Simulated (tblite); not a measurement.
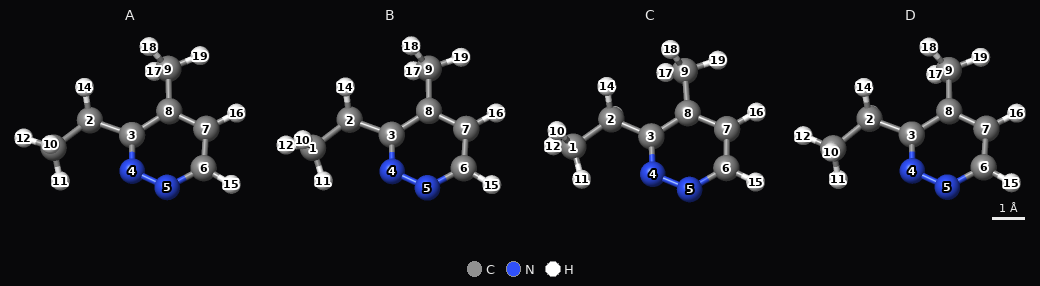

4 geometries from one relaxation of C$_{7}$H$_{10}$N$_{2}$, in shuffled order. A ball-and-stick model, seen at a tilt.

Method: GFN2-xTB geometry optimisation, gas phase in tblite 0.8.0. 

**Order the frames from highest to lowest energy.**

C, B, A, D. They are steps 0, 34, 41, 108, at +0.511 eV, +0.045 eV, +0.019 eV relative to the last. The largest move after the best rigid fit is that of an H atom, 0.85 Å. Largest moves by element: H 0.85 Å, C 0.14 Å, N 0.12 Å. Among the contacts that change: C–C 1.448 → 1.500 Å, C–N 1.361 → 1.317 Å, C–H 1.128 → 1.086 Å, C–C 1.385 → 1.411 Å. Among the angles between lasting bonds that change: C–C–H 103.7° → 110.4°, H–C–H 114.5° → 108.9°, C–C–H 104.9° → 110.3°. Groups turn about C–C by about 40°. The energy falls by 0.511 eV in 108 geometry steps.

Timing: the GFN2-xTB geometry optimisation behind this (19 atoms in its input) took 0.71 s of wall time on one thread of Arm Neoverse V1, with a peak memory of 0.18 GiB. The host was shared with other jobs.
